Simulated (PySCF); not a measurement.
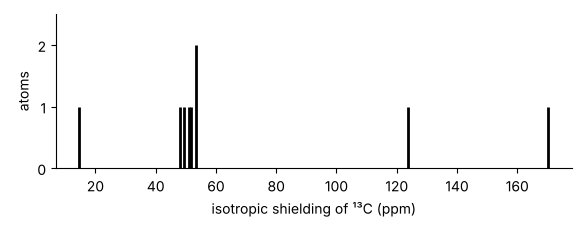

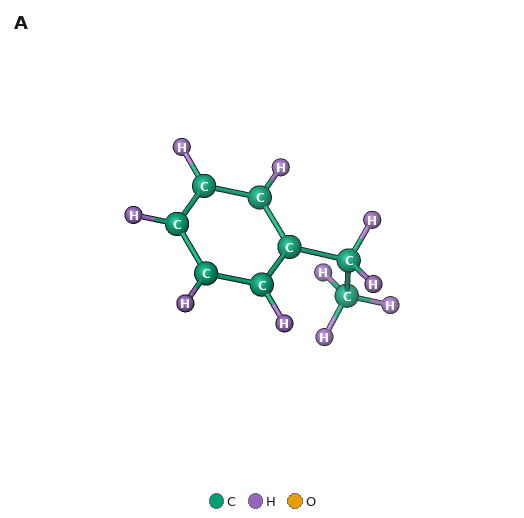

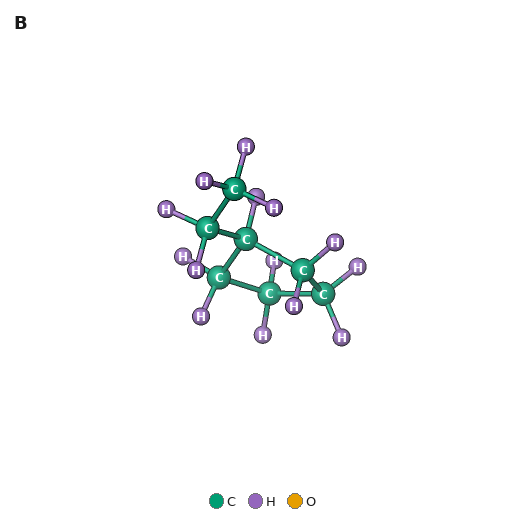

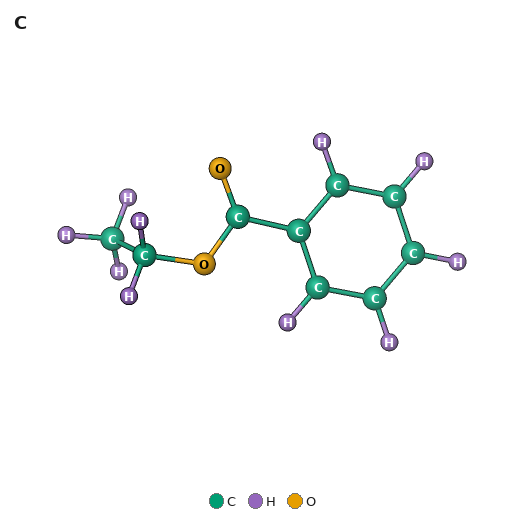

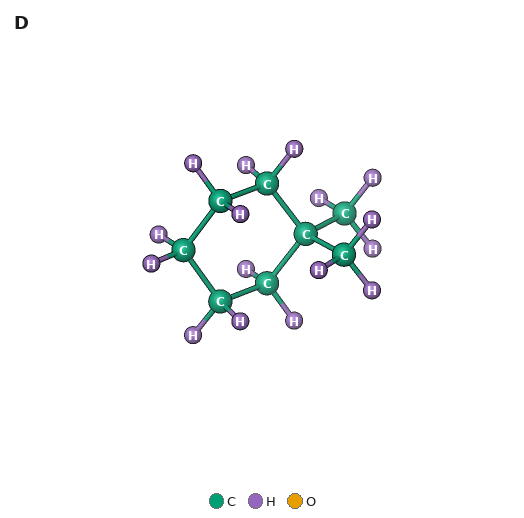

The sticks are computed shieldings of one of the molecules, for one fixed geometry (GFN2-xTB) with near-equal lines merged to their mean. Low shielding means a high chemical shift. Method: GIAO PBE0/pcSseg-1 NMR shielding, non-relativistic, gas phase (PySCF 2.14.0).

### Which molecule gives this pattern?

C, `CCOC(=O)c1ccccc1`. Its 9 C atoms give lines at 14.6, 48.2, 49.3, 50.9, 51.6, 53.4 (2 atoms), 123.7, 170.3 ppm.

Run times: 4 timed runs behind this (PBE0/pcSseg-1 NMR shielding; inputs of 18 to 24 atoms) took 18 to 48 s of wall time each, on one thread (processor not recorded).
